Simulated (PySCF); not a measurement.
# C₉H₁₅N: what the fields show

Input file:

```
{"job": {"kind": "nmr", "xc": "PBE0", "basis": "pcSseg-1"}, "charge": 0, "multiplicity": 1}
C      3.484793    -0.256698    -1.348153
C      2.676321    -0.970830    -0.587934
C      1.686233    -0.415900     0.386029
C      0.292674    -1.091415     0.274503
C     -0.706147     0.005417     0.692080
C     -1.708629     0.301977    -0.398851
C     -2.959438    -0.516139    -0.512067
C     -3.034810     0.908662    -0.053472
C      0.204492     1.231004     0.972811
N      1.447057     1.014312     0.255668
H      3.497175     0.819005    -1.304861
H      4.178090    -0.720183    -2.029823
H      2.693293    -2.052655    -0.629859
H      2.071241    -0.577756     1.404293
H      0.225755    -1.975969     0.904484
H      0.110890    -1.393981    -0.758314
H     -1.245478    -0.278403     1.598242
H     -1.253320     0.625629    -1.328796
H     -3.332184    -0.761362    -1.495020
H     -3.123471    -1.293542     0.218826
H     -3.459212     1.643267    -0.720942
H     -3.250366     1.095954     0.987668
H     -0.259589     2.171119     0.676486
H      0.442562     1.281067     2.039741
H      1.311134     1.231565    -0.728587
```

Launched as:

```sh
OMP_NUM_THREADS=1 python probes_run.py task.json out
```

Geometry: GFN2-xTB.

Method: PBE0/pcSseg-1, SCF density, gas phase, non-relativistic in PySCF.

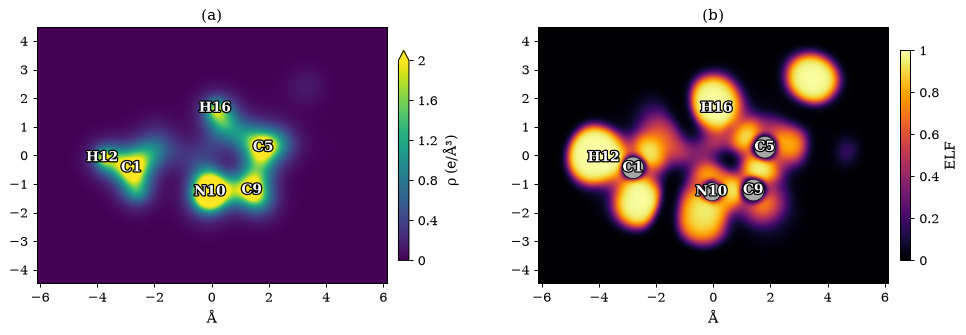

Figure 1. (a) total electron density; (b) electron localisation function on the plane of atoms C5, C9 and N10. Grey discs cover the atomic cores in the ELF map.

Question: What does the map show?

Answer:
- Atoms in the plane: C, N and H.
- C–N (1.45 Å): ρ is about 1.9 e/Å³ halfway; the ELF peaks at about 0.95 between the atoms (a shared electron pair).
- C–H (1.08 Å): ρ is about 2 e/Å³ halfway; the ELF climbs to about 1 towards the hydrogen, as it does in any bond to H; a covalent bond by its length.
- The ELF also peaks beside N10, away from the bonds: lone-pair regions.

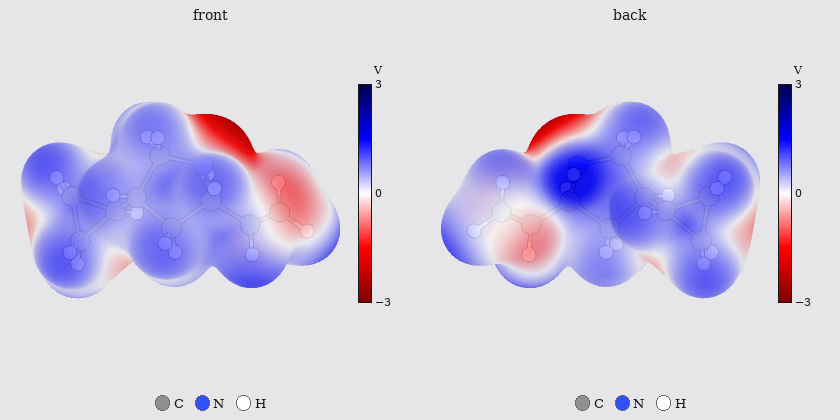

Figure 2. The molecular electrostatic potential painted on the density surface at 0.004 e/bohr³, seen from the front and from behind; red is negative and blue positive.

Question: Describe the electrostatic potential map.

Answer: The most negative region (about −2.2 V) lies over N10, the most positive (about +1.6 V) over H25. N10 is a likely acceptor of a hydrogen bond.

Question: How polar is the molecule by this calculation?

Answer: Its dipole moment is 1.34 D.

The PBE0/pcSseg-1 NMR shielding run behind this (25 atoms in its input) took 3.3 min of wall time on one thread (processor not recorded).
